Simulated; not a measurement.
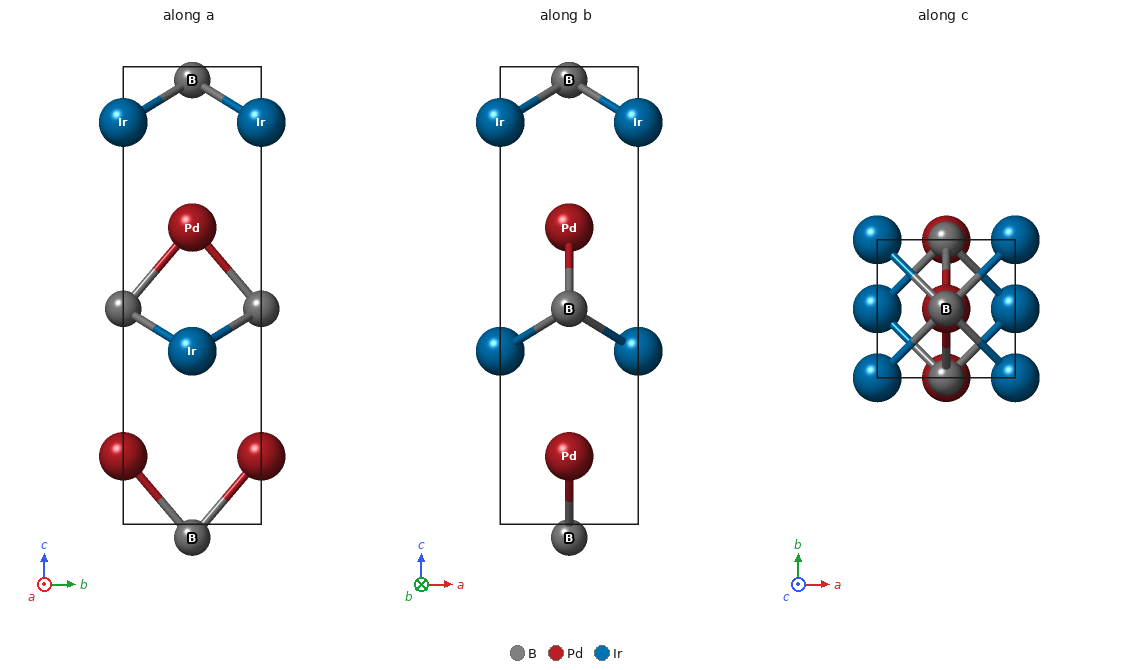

This ball-and-stick model is shown along the a axis, along the b axis and along the c axis. Atoms at the boundary of the conventional unit cell (the box) are drawn once for each face, edge or corner they touch.

Lattice parameters: a = 2.817 Å, b = 2.818 Å, c = 9.339 Å, α = 90.00°, β = 90.00°, γ = 90.00°. Put a along x and b in the xy plane.

From the views, write a POSCAR file, with free fractional coordinates to two decimals.

Answer.
```
B Pd Ir
1.0
     2.817    0.000    0.000
     0.000    2.818    0.000
     0.000    0.000    9.339
B Pd Ir
2 2 2
Direct
  0.50 0.00 0.47
  0.50 0.50 0.97
  0.50 0.00 0.15
  0.50 0.50 0.65
  0.00 0.50 0.38
  0.00 0.00 0.88
```

The structure was taken from a structure type filled with these elements by a generator (whether the compound takes this form wasn't checked). Earlier steps of the study, as a rule a relaxation of our own, may have changed the cell and positions, so they can lie some per cent off the listed ones. The program was used for an electronic-structure calculation on it.

The PBE single point behind this (3 atoms in its input) needed 3.5 min of wall time on one thread of Arm Neoverse V2, with a peak memory of 1.1 GiB. Command: `dft run input.yaml --threads 1 --pin off --max-ram 3072MiB --backend cpu --events-out ev --progress --plain --runs-dir out`. The host was shared, so the time is rough. The program was a development build.
